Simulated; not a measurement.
CH4BFOSi

| atom | x (Å) | y (Å) | z (Å) |
| --- | --- | --- | --- |
| F | -1.0610 | 2.2613 | 0.0279 |
| Si | -0.0419 | 1.1560 | -0.5138 |
| B | 0.7591 | -0.1117 | 0.8306 |
| C | -0.2151 | -1.1062 | 0.1015 |
| O | -0.8084 | -0.2597 | -0.9274 |
| H | 0.6497 | 1.7967 | -1.6599 |
| H | 1.5158 | -0.2990 | 1.7280 |
| H | 0.2891 | -1.9671 | -0.3585 |
| H | -0.9987 | -1.5166 | 0.7545 |

Geometry: PBE0-D4/def2-TZVP.

All numbers below come from an electronic-structure code, RKS PBE0-D4/def2-TZVPP.

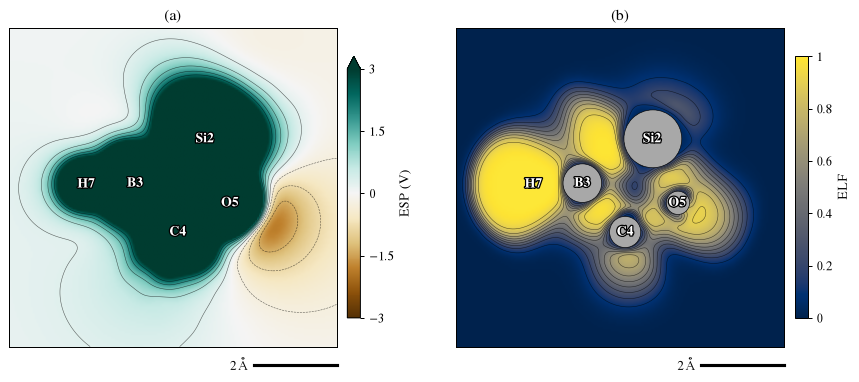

Figure 1. (a) molecular electrostatic potential; (b) electron localisation function on the plane of atoms B3, Si2 and O5. Grey discs cover the atomic cores in the ELF map.

Q: What do the fields say about this system?

A: Atoms in the plane: Si, B, C, O and H. C–O (1.46 Å): the ELF peaks at about 0.85 between the atoms: a shared but strongly polarised pair. C–B (1.57 Å): the ELF peaks at about 0.95 between the atoms (a covalent bond). Si–O (1.66 Å): the ELF peaks at about 0.90 between the atoms: a shared but strongly polarised pair. Si–B (2.01 Å): the ELF peaks at about 0.95 between the atoms, as expected for a shared electron pair. B–H (1.19 Å): the ELF climbs to about 1 towards the hydrogen, as it does in any bond to H; a covalent bond by its length. The ELF also peaks beside O5, away from the bonds: lone-pair regions. In this plane, outside the dense part of the molecule, the potential is most negative (−1.8 V) near O5.

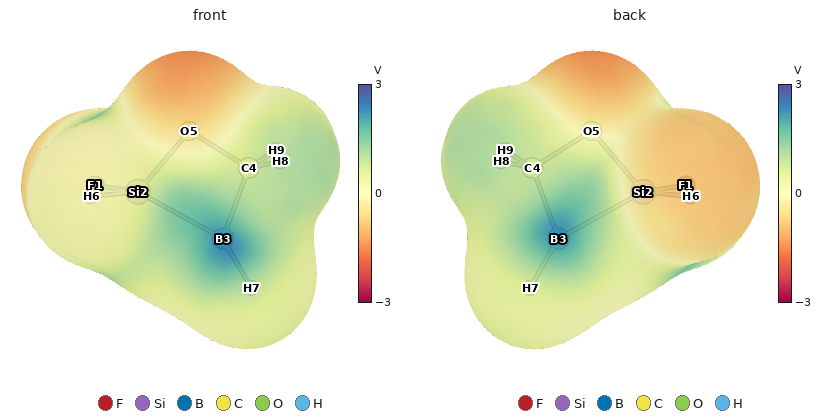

Figure 2. The electrostatic potential painted on the density surface at 0.002 e/bohr³, seen from the front and from behind; red is negative and blue positive.

Q: Which sites attract a positive test charge, and which a negative one?

A: A positive charge is drawn to the negative regions and a negative charge to the positive ones. The most negative region (about −1.4 V) lies over O5, the most positive (about +2.2 V) over B3. O5 is a likely acceptor of a hydrogen bond.

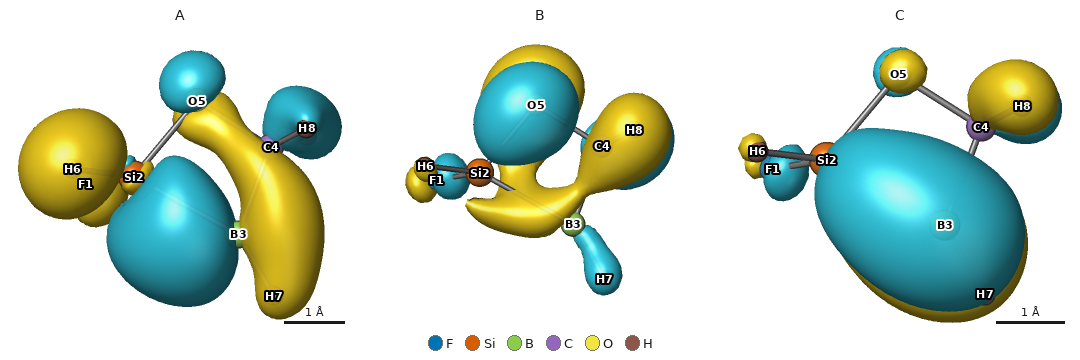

Figure 3. Three frontier orbitals at ±0.1 Å⁻³ᐟ² (yellow and cyan are the two phases), in no order.

Q: Order the three orbitals by energy and name them.

A: B is the HOMO−1 (−8.64 eV). Its weight (Hirshfeld) is mainly on O5 (about 60 %), C4 (about 10 %) and H9 (about 5 %). A is the HOMO (−7.86 eV). By Hirshfeld shares it lies mainly on B3 (about 30 %), Si2 (about 30 %), C4 (about 10 %), H6 (about 10 %) and O5 (about 5 %). C is the LUMO (−2.62 eV). Its weight (Hirshfeld) is mainly on B3 (about 55 %), Si2 (about 20 %), C4 (about 10 %) and H7 (about 5 %).

Q: What is the HOMO–LUMO gap?

A: 5.24 eV between the orbital energies.

The PBE0-D4/def2-TZVPP single point behind this (9 atoms in its input) took 2.6 s of wall time on 2 threads of Intel Xeon 6975P-C. Command: `dft run in.yaml --threads 2 --pin off --events-out ev --progress --plain --max-ram 4352MiB`. The host was shared, so the time is rough. The program was a development build.
